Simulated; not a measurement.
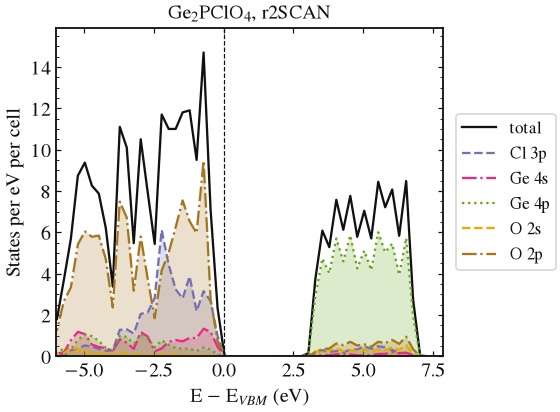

Density of states. Energies are counted from the top of the valence band. The partial curves are projected on Löwdin-orthogonalised atomic shells.

This input was run:

```
crystal:
  lattice:
    - [-12.883407, 0.0, 0.0]
    - [0.0, 0.0, 4.516816]
    - [0.0, 4.132315, 2.258408]
  atoms:
    - { symbol: O, position: [0.838, 0.296, 0.6] }
    - { symbol: O, position: [0.162, 0.896, 0.4] }
    - { symbol: O, position: [0.662, 0.296, 0.6] }
    - { symbol: O, position: [0.338, 0.896, 0.4] }
    - { symbol: O, position: [0.75, 0.945, 0.074] }
    - { symbol: O, position: [0.25, 0.019, 0.926] }
    - { symbol: P, position: [0.75, 0.043, 0.73] }
    - { symbol: P, position: [0.25, 0.773, 0.27] }
    - { symbol: Cl, position: [0.0, 0.5, 0.0] }
    - { symbol: Cl, position: [0.5, 0.5, 0.0] }
    - { symbol: O, position: [0.75, 0.767, 0.652] }
    - { symbol: O, position: [0.25, 0.419, 0.348] }
    - { symbol: Ge, position: [0.8864, 0.8089, 0.3822] }
    - { symbol: Ge, position: [0.1136, 0.1911, 0.6178] }
    - { symbol: Ge, position: [0.6136, 0.8089, 0.3822] }
    - { symbol: Ge, position: [0.3864, 0.1911, 0.6178] }
  symmetry: { tolerance: 0.0003 }
kpoints:
  mp_grid: { grid: [2, 7, 6], shift: [0, 0, 0] }
magnetization:
  spin_polarized: false
scf:
  occupations: { method: gaussian, width: 0.1975 }
  lower_state_search: "off"
  max_iter: 200
hamiltonian:
  pseudopotentials: { kind: paw }
  xc: r2scan
basis:
  ecutwfc: 500
  fft_grid_basis: typed
output:
  forces: true
  stress: true
  eigenvalues: true
  bader: true
  populations: true
  elf: true
  write_potential: true
  volumetric_format: npy
  dos:
    e_range: [-12, 8]
    de: 0.05
    projected: { site_lists: { Cl: [Cl], Ge: [Ge], O: [O], P: [P] } }
checkpoint:
  read: saved_state
```

### Metal or insulator, going by the density of states?

There is a gap; over the k points computed it is 2.87 eV.

### What is the character of the states on either side of the gap?

By projected weight, the top eV of the valence band is O 2p (55 %) and Cl 3p (25 %); the bottom eV of the conduction band is Ge 4p (80 %).

The structure was built from a prototype or by substitution, so it need not be a known phase. The atoms aren't at rest in this cell (largest force 8.5 eV/Å), so the relaxed material can differ. The cell is at 8 GPa in this functional.

Time and hardware: the run behind this (16 atoms in its input) took 6.7 min of wall time on one thread (processor not recorded). The program was a development build.
